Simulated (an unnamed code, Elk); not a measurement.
**Bonding as seen by X-rays: AsH2**

Structure refinements treat a crystal as free atoms side by side. For a made-up structure of AsH2 (cell and positions from a PBE relaxation) the runs below show what the calculated density changes in F(hkl).

Program: Elk 11.2.3 (patched build). Level of theory: DFT, PBE, all-electron APW+lo, Dirac cores, scalar-relativistic bands, static density, no spin. Results are calculated unless marked as measured.

The structure was built from a prototype and need not be the compound's stable phase.

## 1. Starting point

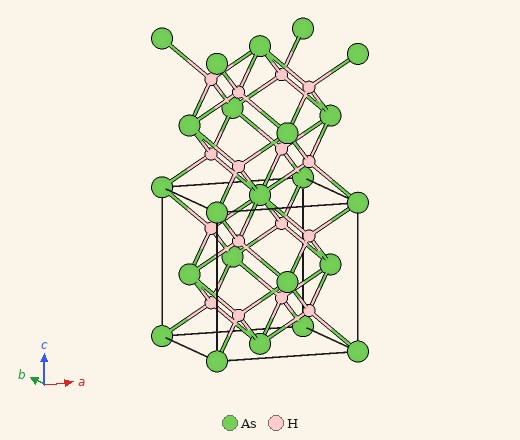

Start, viewed slightly off an axis; arsenic green, hydrogen pink. 1×1×2 cells are drawn. This picture shows the conventional cell, with its axes. Some periodic images of atoms are drawn too.

## 2. Ground state and structure factors

An all-electron density is needed, since X-rays see the cores too. Task 0 finds the density and task 195 Fourier-transforms it; tshift is off so that phases refer to the origin typed.

elk.in reads:

```
tasks
  0
  195

xctype
  20

spinpol
  .false.

rgkmax
  7.0

gmaxvr
  14.0

lmaxo
  7

lmaxapw
  8

swidth
  0.002

tshift
  .false.

ramdisk
  .false.

hmaxvr
  5.5

maxscl
  120

epspot
  1e-06

sppath
  './'

avec
  -0.00000000000 4.55469507740 4.55469507740
  4.55469507740 0.00000000000 4.55469507740
  4.55469507740 4.55469507740 0.00000000000

atoms
  2
  'As.in'
  1
  -0.0000000000 0.0000000000 0.0000000000   0.000000 0.000000 0.000000
  'H.in'
  2
  0.7500000000 0.7500000000 0.7500000000   0.000000 0.000000 0.000000
  0.2500000000 0.2500000000 0.2500000000   0.000000 0.000000 0.000000

ngridk
  8 8 8
```

The run is started by

```
$ OMP_NUM_THREADS=4 elk
```

Numbers of over 12 decimals in the logs are rounded to 6 here.

The program printed:

```text
┌─────────────────────────┐
│ Elk code version 11.2.3 │
└─────────────────────────┘

All units are atomic (Hartree, Bohr, etc.)

┌─────────────────────────────────────────────────┐
│ Ground-state run starting from atomic densities │
└─────────────────────────────────────────────────┘

Lattice vectors :
  -0.000000000       4.554695077       4.554695077
   4.554695077       0.000000000       4.554695077
   4.554695077       4.554695077       0.000000000

Reciprocal lattice vectors :
 -0.6897481830      0.6897481830      0.6897481830
  0.6897481830     -0.6897481830      0.6897481830
  0.6897481830      0.6897481830     -0.6897481830

Unit cell volume      :    188.9765510
Brillouin zone volume :    1.312597844

Muffin-tin inner radius fraction :   0.1000000000E-01

Nuclei treated as point charges

Species : 1 (As)
 parameters loaded from : As.in
 name : arsenic
 nuclear charge    :   -33.00000000
 electronic charge :    33.00000000
 atomic mass :    136573.7220
 muffin-tin radius :    2.400000000
 number of radial points in muffin-tin :    993
 inner part over the whole radius :   0.9862024899E-02
 number on inner part of muffin-tin    :    702
 approximate nuclear radius :   0.7712558785E-04
 number of mesh points to nuclear radius :    341
 atomic positions (lattice), magnetic fields (Cartesian) :
  1 :   0.00000000  0.00000000  0.00000000    0.00000000  0.00000000  0.00000000

Species : 2 (H)
 parameters loaded from : H.in
 name : hydrogen
 nuclear charge    :   -1.000000000
 electronic charge :    1.000000000
 atomic mass :    1837.362221
 muffin-tin radius :    1.400000000
 number of radial points in muffin-tin :    393
 inner part over the whole radius :   0.9705542320E-02
 number on inner part of muffin-tin    :    258
 approximate nuclear radius :   0.2766748019E-04
 number of mesh points to nuclear radius :     78
 atomic positions (lattice), magnetic fields (Cartesian) :
  1 :  -0.25000000 -0.25000000 -0.25000000    0.00000000  0.00000000  0.00000000
  2 :   0.25000000  0.25000000  0.25000000    0.00000000  0.00000000  0.00000000

Total number of atoms per unit cell :    3
Total muffin-tin volume :    80.89391643
 ratio of muffin-tin to unit cell volume :   0.4280632491

Spin treatment :
 spin-unpolarised

Number of Bravais lattice symmetries :   48
Number of crystal symmetries         :   48
Crystal has inversion symmetry
Real symmetric eigensolver will be used

k-point grid :      8     8     8
k-point offset :    0.000000000       0.000000000       0.000000000
k-point set is reduced with full crystal symmetry group
Total number of k-points :       29

Muffin-tin radius times maximum |G+k| :    7.000000000
 using average radius
Maximum |G+k| for APW functions       :    4.038461538
Maximum (1/2)|G+k|²                   :    8.154585799
Maximum |G| for potential and density :    14.00000000
Constant for pseudocharge density :    8
 order of it for each species :   15  15
 order of it for pair densities of each species (exact exchange by exxq0 0: 16) :   15   5
Radial integration step length :    1

G-vector grid sizes :     30    30    30
Number of G-vectors :     8801

Maximum angular momentum used for
 APW functions            :    8
 outer part of muffin-tin :    7
 inner part of muffin-tin :    2

Total nuclear charge    :   -35.00000000
Total core charge       :    18.00000000
Total valence charge    :    17.00000000
Total excess charge     :    0.000000000
Total electronic charge :    35.00000000

Effective Wigner radius, rₛ :    1.088304492

Number of empty states         :     12
Total number of valence states :     21
Total number of core states    :     18

Third-order local-orbitals added for an l without core states : T
Total number of local-orbitals :     36

Exchange-correlation functional :     20     0     0
 Perdew-Burke-Ernzerhof, Phys. Rev. Lett. 77, 3865 (1996)
 gradient requirement :    1
 generalised gradient approximation (GGA)

Smearing type :    3
 Fermi-Dirac
Smearing width :   0.2000000000E-02
[...]
total energy                :     -2262.5720240108

Density of states at Fermi energy :    46.96402179
 (states/Hartree/unit cell)

Estimated indirect band gap :   0.2421739928E-02
 from k-point 15 to k-point 23
Estimated direct band gap   :   0.2906970848E-01
 at k-point 14

Charges :
 core                        :    18.00000000
 valence                     :    17.00000000
 interstitial                :    2.324129701
 muffin-tins (core leakage)
  species : 1 (As)
   atom 1                    :    31.09790663     (  0.1428830261E-03)
  species : 2 (H)
   atom 1                    :   0.7889818319     (   0.000000000    )
   atom 2                    :   0.7889818319     (   0.000000000    )
 total in muffin-tins        :    32.67587030
 total calculated charge     :    34.99962533
 total charge                :    35.00000000
 error                       :   0.3746681364E-03

RMS change in Kohn-Sham potential (target) :    38.68727068     (  0.1000000000E-05)
Absolute change in total energy (target)   :   0.1031094962     (  0.1000000000E-03)

[... loops 3 to 18 left out ...]

┌──────────────────┐
│ Loop number : 19 │
└──────────────────┘

Energies :
 Fermi                       :     0.206836
 sum of occupied eigenvalues :     -1305.9792481390
 electron kinetic            :      2312.9483777511
 core electron kinetic       :      2130.1714847508
 Coulomb                     :     -4490.6110213765
 Coulomb potential           :     -3508.9683045850
 nuclear-nuclear             :     -280.48636945577
 electron-nuclear            :     -4915.9281372494
 Hartree                     :      705.80348532871
 Madelung                    :     -2736.1268690840
 xc potential                :     -109.95932130513
 exchange                    :     -82.820773684937
 correlation                 :     -1.693568
 electron entropic           :    -0.46882047457096E-03
 total energy                :     -2262.1774546209

Density of states at Fermi energy :    36.94023847
 (states/Hartree/unit cell)

Estimated indirect band gap :   0.2959820682E-02
 from k-point 6 to k-point 3
Estimated direct band gap   :   0.3360063812E-01
 at k-point 19

Charges :
 core                        :    18.00000000
 valence                     :    17.00000000
 interstitial                :    2.284104770
 muffin-tins (core leakage)
  species : 1 (As)
   atom 1                    :    31.27788942     (  0.1392549303E-03)
  species : 2 (H)
   atom 1                    :   0.7190029031     (   0.000000000    )
   atom 2                    :   0.7190029031     (   0.000000000    )
 total in muffin-tins        :    32.71589523
 total calculated charge     :    34.99965624
 total charge                :    35.00000000
 error                       :   0.3437638783E-03

RMS change in Kohn-Sham potential (target) :   0.3865988338E-06 (  0.1000000000E-05)
Absolute change in total energy (target)   :   0.4859803084E-06 (  0.1000000000E-03)

Convergence targets achieved

┌──────────────────┐
│ Loop number : 20 │
└──────────────────┘

Energies :
 Fermi                       :     0.206836
 sum of occupied eigenvalues :     -1305.9792481143
 electron kinetic            :      2312.9483777674
 core electron kinetic       :      2130.1714847585
 Coulomb                     :     -4490.6110213762
 Coulomb potential           :     -3508.9683045845
 nuclear-nuclear             :     -280.48636945577
 electron-nuclear            :     -4915.9281372487
 Hartree                     :      705.80348532827
 Madelung                    :     -2736.1268690840
 xc potential                :     -109.95932129721
 exchange                    :     -82.820773684886
 correlation                 :     -1.693568
 electron entropic           :    -0.46882047531451E-03
 total energy                :     -2262.1774546043

Density of states at Fermi energy :    36.94023853
 (states/Hartree/unit cell)

Estimated indirect band gap :   0.2959820702E-02
 from k-point 6 to k-point 3
Estimated direct band gap   :   0.3360063807E-01
 at k-point 19

Charges :
 core                        :    18.00000000
 valence                     :    17.00000000
 interstitial                :    2.284104770
 muffin-tins (core leakage)
  species : 1 (As)
   atom 1                    :    31.27788942     (  0.1392549323E-03)
  species : 2 (H)
   atom 1                    :   0.7190029031     (   0.000000000    )
   atom 2                    :   0.7190029031     (   0.000000000    )
 total in muffin-tins        :    32.71589523
 total calculated charge     :    34.99965624
 total charge                :    35.00000000
 error                       :   0.3437638802E-03

┌──────────────────────────────┐
│ Self-consistent loop stopped │
└──────────────────────────────┘

Warning : core states of species 1 leak from the muffin-tin :   0.1392549323E-03

Wrote STATE.OUT
```

Elapsed: 9 s, on 4 threads of Arm Neoverse V1, shared host; peak memory 0.15 GiB; 24 s of CPU time.

SFACRHO.OUT:

```text

h k l indices transformed by vhmat matrix:
   1.000000000       0.000000000       0.000000000    
   0.000000000       1.000000000       0.000000000    
   0.000000000       0.000000000       1.000000000    

      h      k      l  multipl.   |H|            Re(F)            Im(F)           |F|

      0      0      0      1   0.0000000       35.000000     -0.35664385E-16   35.000000    
     -1      0      0      8   1.1946789       27.063612     -0.10244439E-16   27.063612    
      0     -1     -1      6   1.3794964       24.869590     -0.60974629E-16   24.869590    
     -1      1      0     12   1.9509025       23.467939      0.39645332E-16   23.467939    
     -1      1     -1     24   2.2876359       21.300890      0.51222197E-16   21.300890    
      0      0     -2      8   2.3893578       20.537667     -0.18568046E-16   20.537667    
      2      2      0      6   2.7589927       19.463961      0.44120439E-16   19.463961    
     -2      1      0     24   3.0065426       18.235532     -0.10244439E-16   18.235532    
      1      2     -1     24   3.0846476       17.724637     -0.11674958E-16   17.724637    
      3      1      0     24   3.3790622       16.874623     -0.15006503E-18   16.874623    
     -1      2      2     24   3.5840367       15.958096      0.15366659E-16   15.958096    
     -3     -3     -3      8   3.5840367       15.954103      0.25611098E-16   15.954103    
     -2      0      2     12   3.9018049       14.906858      0.27919421E-17   14.906858    
     -1      2     -2     48   4.0806053       14.207887     -0.30733318E-16   14.207887    
     -1     -1     -4     24   4.1384891       13.943463      0.23410145E-16   13.943463    
      0     -3     -3      6   4.1384891       13.945108     -0.83304741E-17   13.945108    
     -3     -2      1     24   4.3623505       13.369619      0.27877294E-17   13.369619    
      4      3      4     24   4.5229813       12.824245     -0.51222197E-17   12.824245
```

Elk indexes on the primitive cell of elk.in and gives |H| = 4π sin θ/λ in inverse bohr. Below, one row stands for each form hkl of the conventional cell (m members, Friedel mates merged), F is for one primitive cell and the density is static (no thermal factor). Free-atom factors are Waasmaier and Kirfel's, and R is Σm||F|−|F'||/Σm|F|.

```
hkl   m  sin θ/λ (Å⁻¹)  abs F, DFT  neutral atoms   diff.
111   8          0.180      27.064         27.041  +0.023
200   6          0.207      24.870         25.019  -0.149
220  12          0.293      23.468         23.475  -0.007
311  24          0.344      21.301         21.370  -0.070
222   8          0.359      20.538         20.570  -0.033
400   6          0.415      19.464         19.528  -0.064
331  24          0.452      18.235         18.256  -0.021
420  24          0.464      17.725         17.763  -0.038
422  24          0.508      16.875         16.909  -0.035
511  24          0.539      15.958         16.000  -0.041
333   8          0.539      15.954         16.000  -0.045
440  12          0.587      14.907         14.943  -0.037
531  48          0.614      14.208         14.247  -0.039
442  24          0.622      13.944         13.983  -0.040
600   6          0.622      13.945         13.983  -0.038
620  24          0.656      13.370         13.397  -0.027
533  24          0.680      12.824         12.847  -0.023
622  24          0.688      12.616         12.641  -0.025
```

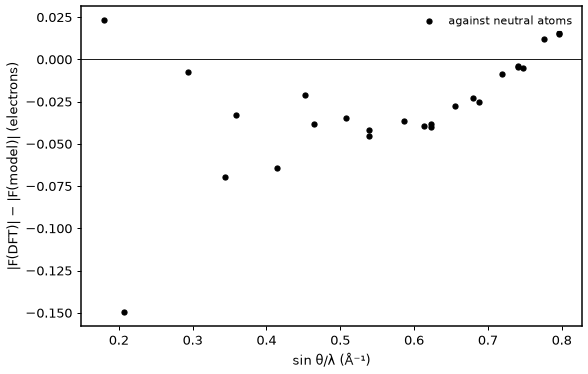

Difference between the calculated structure factors and the independent-atom ones.

## 3. The highest occupied states alone

An energy window below the Fermi level keeps the highest occupied states, to see at which angles they scatter; shallow core shells can lie inside it and anion s states outside. No new self-consistency is needed.

Changes to elk.in since step 2:

```diff
@@ -1,3 +1,2 @@
 tasks
-  0
   195
@@ -40,2 +39,5 @@
 
+wsfac
+  -0.234160 0.506840
+
 sppath
```

The run is started by

```
$ OMP_NUM_THREADS=4 elk
```

The program printed:

```text
┌─────────────────────────────────┐
│ Elk code version 11.2.3 started │
└─────────────────────────────────┘

Info(readinput): the functional depends on the density's gradient
 muffin-tin radial points multiplied by    2.00000
 (not where nrmtscf is given)

┌────────────────────┐
│ Current task : 195 │
└────────────────────┘

Info(sfacrho): density structure factors written to SFACRHO.OUT

 Energy window :  -0.2341600000      0.5068400000

┌──────────────────┐
│ Elk code stopped │
└──────────────────┘
```

Elapsed: 1.9 s, on 4 threads; peak memory 0.16 GiB; 2.5 s of CPU time.

States within 12 eV below the Fermi level hold 6.29 electrons; any levels below the window count with the cores, and a count that is not whole means the window cuts a band. Their amplitudes can exceed the total, where window and core parts have opposite phase:

| hkl | sin θ/λ (Å⁻¹) | abs F, window | abs F, all |
| --- | --- | --- | --- |
| 111 | 0.180 | 1.047 | 27.064 |
| 200 | 0.207 | 0.382 | 24.870 |
| 220 | 0.293 | 0.512 | 23.468 |
| 311 | 0.344 | 0.132 | 21.301 |
| 222 | 0.359 | 0.429 | 20.538 |
| 400 | 0.415 | 0.110 | 19.464 |
| 331 | 0.452 | 0.042 | 18.235 |
| 420 | 0.464 | 0.211 | 17.725 |
| 422 | 0.508 | 0.132 | 16.875 |
| 511 | 0.539 | 0.025 | 15.958 |

(Part 1 of 2 ends here.)

[Logs are printed without paths, hosts, clocks, repeated set-up lines and the standing remarks that a program may print on its own settings, such as how far it seeks lower states.]

[Hosts, paths, dates, database ids (printed as entryN), source tags and the programs' standing remarks are cut or masked in the printed files.]
